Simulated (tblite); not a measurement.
**Run report: Si$_{6}$NH$_{13}$O, geometry relaxation (part 1 of 2)**

The run: geometry relaxation of Si$_{6}$NH$_{13}$O. Method and program: GFN2-xTB geometry optimisation, gas phase (tblite 0.8.0).

It belongs to a series of runs on one base structure; here: constitutional isomer.

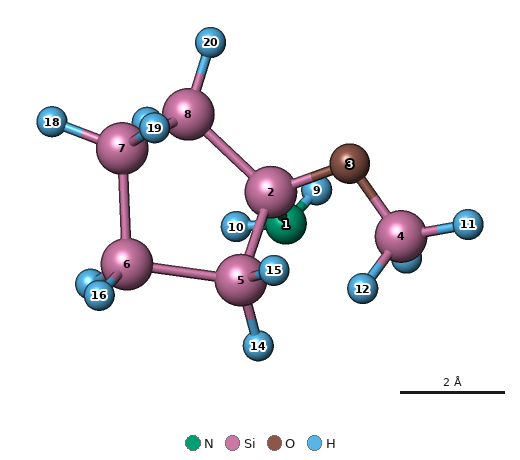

*The starting structure (ball-and-stick view, seen at a tilt; atoms are numbered from 1 in the order of the input).*

### Input
```
{"job": {"kind": "relax", "xc": "GFN2-xTB", "basis": "xTB"}, "charge": 0, "multiplicity": 1}
N      1.371200     1.324800    -1.413300
Si     0.541800     0.682600     0.021500
O      1.631300     0.849700     1.351200
Si     2.990300    -0.099200     0.901100
Si     0.248300    -1.505600    -0.224300
Si    -1.925600    -1.642500    -0.703700
Si    -2.755100    -0.087000     0.677100
Si    -1.401700     1.646400     0.298800
H      1.840400     2.241500    -1.223600
H      0.610400     1.481900    -2.132600
H      3.961000    -0.218300     1.987100
H      2.442800    -1.457600     0.633700
H      3.533100     0.497800    -0.304700
H      1.108000    -1.993500    -1.311500
H      0.485200    -2.142000     1.058900
H     -2.505000    -2.946800    -0.362300
H     -2.175000    -1.212600    -2.067600
H     -4.131000     0.268000     0.355100
H     -2.594000    -0.555600     2.067700
H     -1.481400     2.627700     1.374600
H     -1.803800     2.257100    -0.983700
```

The first line tells a small driver script what to run in tblite; the rest is the geometry in Å.

Command:
```bash
OMP_NUM_THREADS=1 python <driver script> task.json out
```

### Log
```
step      E/eV     max force
  0    -652.54883    3.178
  1    -652.95217    1.622
  2    -653.12097    0.844
  3    -653.21845    1.039
  4    -653.43676    1.186
  5    -653.59088    1.061
  6    -653.74664    1.064
  7    -653.84946    0.706
  8    -653.93243    0.700
  9    -653.99358    0.615
 10    -654.03432    0.626
 11    -654.07644    0.543
 12    -654.11352    0.476
 13    -654.13235    0.297
 14    -654.14436    0.306
 15    -654.16186    0.347
 16    -654.18452    0.617
 17    -654.21260    0.682
 18    -654.24005    0.469
 19    -654.26208    0.288
 20    -654.27835    0.260
 21    -654.29362    0.328
 22    -654.30591    0.229
 23    -654.31491    0.219
 24    -654.32355    0.199
 25    -654.33407    0.287
 26    -654.34721    0.309
 27    -654.35979    0.264
 28    -654.36847    0.266
 29    -654.37567    0.255
 30    -654.38445    0.211
 31    -654.39426    0.272
 32    -654.40313    0.222
 33    -654.40925    0.167
 34    -654.41329    0.216
 35    -654.41757    0.174
 36    -654.42328    0.202
 37    -654.43193    0.227
 38    -654.43948    0.225
 39    -654.44674    0.169
 40    -654.45147    0.135
 41    -654.45520    0.142
 42    -654.45885    0.145
 43    -654.46386    0.176
 44    -654.46977    0.197
 45    -654.47476    0.178
 46    -654.47822    0.162
 47    -654.48128    0.175
 48    -654.48499    0.196
 49    -654.48976    0.218
 50    -654.49396    0.205
 51    -654.49781    0.157
 52    -654.50110    0.122
 53    -654.50326    0.092
 54    -654.50462    0.088
 55    -654.50567    0.068
 56    -654.50665    0.080
 57    -654.50772    0.086
 58    -654.50900    0.127
 59    -654.51038    0.138
 60    -654.51163    0.092
 61    -654.51260    0.075
 62    -654.51343    0.056
 63    -654.51443    0.094
 64    -654.51571    0.111
 65    -654.51693    0.086
 66    -654.51777    0.058
 67    -654.51825    0.045
 68    -654.51864    0.054
 69    -654.51908    0.065
 70    -654.51967    0.069
 71    -654.52031    0.055
 72    -654.52083    0.064
 73    -654.52128    0.062
 74    -654.52177    0.053
 75    -654.52234    0.066
 76    -654.52289    0.053
 77    -654.52336    0.044
 78    -654.52377    0.043
 79    -654.52422    0.043
 80    -654.52475    0.046
 81    -654.52527    0.052
 82    -654.52568    0.044
 83    -654.52602    0.043
 84    -654.52641    0.049
 85    -654.52694    0.055
 86    -654.52760    0.066
 87    -654.52832    0.081
 88    -654.52897    0.079
 89    -654.52954    0.053
 90    -654.52984    0.037
 91    -654.53007    0.036
 92    -654.53024    0.034
 93    -654.53054    0.047
 94    -654.53095    0.060
 95    -654.53139    0.049
 96    -654.53168    0.035
 97    -654.53184    0.037
 98    -654.53196    0.030
 99    -654.53210    0.028
100    -654.53230    0.029
101    -654.53250    0.030
102    -654.53269    0.030
103    -654.53291    0.031
104    -654.53312    0.037
105    -654.53332    0.036
106    -654.53350    0.028
107    -654.53368    0.025
108    -654.53389    0.033
109    -654.53415    0.038
110    -654.53442    0.034
111    -654.53464    0.037
112    -654.53480    0.036
113    -654.53494    0.034
114    -654.53511    0.043
115    -654.53544    0.057
116    -654.53586    0.061
117    -654.53625    0.052
118    -654.53653    0.036
119    -654.53671    0.036
120    -654.53700    0.047
121    -654.53753    0.064
122    -654.53831    0.076
123    -654.53912    0.063
124    -654.53966    0.037
125    -654.53992    0.035
126    -654.54010    0.041
127    -654.54033    0.035
128    -654.54100    0.037
129    -654.54135    0.040
130    -654.54199    0.059
131    -654.54281    0.074
132    -654.54390    0.070
133    -654.54347    0.176
134    -654.54555    0.063
135    -654.54600    0.043
136    -654.54654    0.047
137    -654.54691    0.057
138    -654.54741    0.059
139    -654.54799    0.062
140    -654.54880    0.091
141    -654.54971    0.101
142    -654.55060    0.082
143    -654.55119    0.079
144    -654.55184    0.064
145    -654.55224    0.047
146    -654.55259    0.038
147    -654.55291    0.044
148    -654.55332    0.047
149    -654.55377    0.071
150    -654.55427    0.076
151    -654.55469    0.051
152    -654.55511    0.044
153    -654.55539    0.057
154    -654.55569    0.046
155    -654.55613    0.052
156    -654.55638    0.046
157    -654.55685    0.040
158    -654.55729    0.045
159    -654.55777    0.063
160    -654.55826    0.098
161    -654.55880    0.069
162    -654.55950    0.060
163    -654.56011    0.050
164    -654.56058    0.051
165    -654.56109    0.043
166    -654.56140    0.042
167    -654.56161    0.030
168    -654.56177    0.036
169    -654.56194    0.026
170    -654.56210    0.032
171    -654.56230    0.034
172    -654.56247    0.031
173    -654.56266    0.033
174    -654.56282    0.033
175    -654.56295    0.024
176    -654.56305    0.022
177    -654.56313    0.022
178    -654.56320    0.018
179    -654.56328    0.023
180    -654.56338    0.026
181    -654.56348    0.021
182    -654.56355    0.020
183    -654.56359    0.017
184    -654.56363    0.015
185    -654.56370    0.017
186    -654.56376    0.016
187    -654.56384    0.021
188    -654.56391    0.023
189    -654.56399    0.019
190    -654.56409    0.019
191    -654.56419    0.019
192    -654.56428    0.020
193    -654.56437    0.023
194    -654.56446    0.021
195    -654.56457    0.019
196    -654.56466    0.015
197    -654.56473    0.018
198    -654.56480    0.024
199    -654.56488    0.018
200    -654.56496    0.016
201    -654.56502    0.016
202    -654.56508    0.016
203    -654.56514    0.017
204    -654.56521    0.017
205    -654.56527    0.018
206    -654.56534    0.019
207    -654.56542    0.024
208    -654.56551    0.028
209    -654.56559    0.026
210    -654.56566    0.019
211    -654.56571    0.015
212    -654.56575    0.015
213    -654.56580    0.015
214    -654.56585    0.017
215    -654.56591    0.017
216    -654.56596    0.015
217    -654.56599    0.011
218    -654.56602    0.010
219    -654.56604    0.011
220    -654.56606    0.013
221    -654.56609    0.017
222    -654.56613    0.016
223    -654.56617    0.013
224    -654.56621    0.016
225    -654.56626    0.014
226    -654.56632    0.016
227    -654.56638    0.016
228    -654.56647    0.023
229    -654.56658    0.033
230    -654.56671    0.031
231    -654.56684    0.030
232    -654.56697    0.026
233    -654.56707    0.020
234    -654.56714    0.018
235    -654.56718    0.012
236    -654.56722    0.013
237    -654.56727    0.019
238    -654.56734    0.023
239    -654.56742    0.027
240    -654.56749    0.022
241    -654.56755    0.015
242    -654.56759    0.017
243    -654.56764    0.017
244    -654.56771    0.024
245    -654.56777    0.026
246    -654.56784    0.022
247    -654.56790    0.020
248    -654.56795    0.014
249    -654.56799    0.014
250    -654.56804    0.017
251    -654.56809    0.023
252    -654.56817    0.031
253    -654.56825    0.032
254    -654.56832    0.026
255    -654.56838    0.017
256    -654.56843    0.016
257    -654.56847    0.019
258    -654.56851    0.022
259    -654.56856    0.020
260    -654.56863    0.022
261    -654.56870    0.023
262    -654.56876    0.019
263    -654.56880    0.017
264    -654.56884    0.018
265    -654.56890    0.019
266    -654.56896    0.019
267    -654.56900    0.012
268    -654.56904    0.010
269    -654.56906    0.010
270    -654.56908    0.009
```

### Trajectory as extended XYZ (Å, eV, eV/Å), 11 of the 271 frames kept, from step=0 to step=270
```
21
Properties=species:S:1:pos:R:3:forces:R:3 step=0 energy=-652.54883
N     1.3712    1.3248   -1.4133   -1.2030   1.0160  -0.1500
Si    0.5418    0.6826    0.0215    2.9470   1.1030   0.4450
O     1.6313    0.8497    1.3512    0.8840  -1.4110  -1.9760
Si    2.9903   -0.0992    0.9011   -0.7490   0.6140   0.9300
Si    0.2483   -1.5056   -0.2243    0.5630  -1.2160  -0.7380
Si   -1.9256   -1.6425   -0.7037   -0.7820  -1.2610  -0.3610
Si   -2.7551   -0.0870    0.6771   -1.2600  -0.0650   0.8160
Si   -1.4017    1.6464    0.2988   -1.0590   1.9960   0.6060
H     1.8404    2.2415   -1.2236   -0.5850  -1.0890  -0.4360
H     0.6104    1.4819   -2.1326    1.4660  -0.0080   0.7950
H     3.9610   -0.2183    1.9871   -0.2750   0.3070   0.0320
H     2.4428   -1.4576    0.6337    0.7510   0.4830   0.1880
H     3.5331    0.4978   -0.3047    0.1580  -0.0320   0.0760
H     1.1080   -1.9935   -1.3115    0.0280  -0.3160   0.1380
H     0.4852   -2.1420    1.0589   -0.0430  -0.4200   0.1480
H    -2.5050   -2.9468   -0.3623   -0.0700  -0.0490  -0.3920
H    -2.1750   -1.2126   -2.0676   -0.1930  -0.1880  -0.3450
H    -4.1310    0.2680    0.3551   -0.2730  -0.0410   0.2900
H    -2.5940   -0.5556    2.0677   -0.2890   0.0970  -0.1050
H    -1.4814    2.6277    1.3746   -0.0870   0.3270  -0.1090
H    -1.8038    2.2571   -0.9837    0.0680   0.1510   0.1480
21
Properties=species:S:1:pos:R:3:forces:R:3 step=27 energy=-654.35979
N     1.3039    1.3578   -1.5438    0.0050   0.0160  -0.0940
Si    0.5898    0.5997   -0.1599    0.1630   0.1160  -0.0020
O     1.8751    0.6170    0.8642   -0.0070   0.1180   0.1980
Si    3.3775    0.0489    1.0654   -0.0870  -0.0650  -0.0370
Si    0.1126   -1.6380   -0.5002   -0.1560  -0.1100  -0.1820
Si   -2.2088   -1.7066   -0.7356    0.1140  -0.1590  -0.0320
Si   -2.9573   -0.0536    0.7089   -0.0260   0.0890   0.1660
Si   -1.3854    1.6704    0.5184   -0.0730  -0.0520   0.0150
H     1.9408    2.1179   -1.3562    0.0010  -0.0300  -0.0820
H     0.7257    1.5817   -2.3346   -0.0190   0.0370  -0.0810
H     3.7382    0.5642    2.3829   -0.0110  -0.0400  -0.0320
H     3.3000   -1.4088    0.9484    0.0130   0.0040   0.1370
H     4.2749    0.5120    0.0062   -0.0370   0.1270   0.0220
H     0.9064   -2.3789   -1.4870    0.0040  -0.0360  -0.0550
H     0.4120   -2.3313    0.7601    0.0520  -0.1080   0.0760
H    -2.7926   -3.0339   -0.5219   -0.0250  -0.0200  -0.0140
H    -2.6092   -1.3801   -2.1117   -0.0160  -0.0090  -0.0430
H    -4.3539    0.3575    0.5318   -0.0290   0.0430  -0.0240
H    -2.9686   -0.5881    2.0842    0.0040   0.0280  -0.0310
H    -1.4981    2.6846    1.5735    0.0940   0.0230   0.0230
H    -1.7919    2.4244   -0.6936    0.0360   0.0290   0.0720
21
Properties=species:S:1:pos:R:3:forces:R:3 step=54 energy=-654.50462
N     1.2865    1.1790   -1.7756    0.0090  -0.0170  -0.0370
Si    0.6000    0.4698   -0.3503    0.0300  -0.0410   0.0130
O     1.7916    0.5616    0.7720    0.0300  -0.0320  -0.0090
Si    3.2939    0.2856    1.2876    0.0220   0.0080  -0.0160
Si    0.0534   -1.7667   -0.7600    0.0040   0.0570   0.0330
Si   -2.2800   -1.7507   -0.7132    0.0160   0.0100  -0.0060
Si   -2.8940   -0.0229    0.7443   -0.0200   0.0160   0.0040
Si   -1.2016    1.5896    0.6218   -0.0320  -0.0670   0.0300
H     2.0385    1.8395   -1.6621    0.0150   0.0310   0.0060
H     0.6677    1.4911   -2.5050    0.0180  -0.0180  -0.0390
H     3.3476    0.9963    2.5610   -0.0020  -0.0220   0.0320
H     3.4788   -1.1595    1.4073   -0.0210   0.0080   0.0240
H     4.2479    0.8402    0.3271   -0.0030   0.0100  -0.0250
H     0.6202   -2.4461   -1.9346    0.0090   0.0340   0.0000
H     0.5271   -2.5937    0.3660    0.0130  -0.0300  -0.0230
H    -2.8991   -3.0517   -0.4409   -0.0190  -0.0150   0.0370
H    -2.7926   -1.4370   -2.0588   -0.0170   0.0030  -0.0040
H    -4.2112    0.5574    0.4523   -0.0180  -0.0020  -0.0060
H    -3.0770   -0.5412    2.1082    0.0210   0.0000   0.0130
H    -0.9254    2.3434    1.8545   -0.0490  -0.0190  -0.0060
H    -1.6813    2.6331   -0.3021   -0.0060   0.0850  -0.0220
21
Properties=species:S:1:pos:R:3:forces:R:3 step=81 energy=-654.52527
N     1.3423    1.1177   -1.8050   -0.0020   0.0230   0.0140
Si    0.6132    0.4662   -0.3714    0.0170  -0.0070  -0.0020
O     1.7937    0.5344    0.7623    0.0200   0.0070  -0.0150
Si    3.2846    0.3303    1.3424   -0.0200  -0.0070  -0.0210
Si    0.0299   -1.7453   -0.8260   -0.0070  -0.0180   0.0340
Si   -2.3017   -1.7604   -0.6816    0.0010  -0.0010  -0.0190
Si   -2.9103    0.0091    0.7252    0.0120  -0.0060  -0.0340
Si   -1.1883    1.5879    0.6233    0.0280  -0.0020   0.0180
H     2.0137    1.8642   -1.7133   -0.0030   0.0100   0.0270
H     0.7717    1.2767   -2.6189   -0.0030  -0.0180   0.0030
H     3.2655    1.0618    2.6058    0.0010  -0.0050   0.0230
H     3.5018   -1.1050    1.5112   -0.0030  -0.0070   0.0120
H     4.2543    0.8965    0.4050   -0.0060   0.0060  -0.0140
H     0.5246   -2.2946   -2.0956    0.0030  -0.0110  -0.0270
H     0.5777   -2.6781    0.1755    0.0050   0.0050  -0.0160
H    -2.8925   -3.0502   -0.3048    0.0110   0.0000   0.0140
H    -2.8692   -1.5363   -2.0242   -0.0150   0.0040   0.0280
H    -4.2381    0.5657    0.4343    0.0110   0.0120  -0.0010
H    -3.0556   -0.4691    2.1078   -0.0260  -0.0220   0.0180
H    -0.9256    2.1980    1.9357    0.0080   0.0080  -0.0110
H    -1.6007    2.7473   -0.1882   -0.0310   0.0310  -0.0280
```

Cost: the GFN2-xTB geometry optimisation behind this (21 atoms in its input) needed 3.6 s of wall time on one thread of Arm Neoverse V2, with a peak memory of 0.18 GiB. The host was shared, so the time is rough.
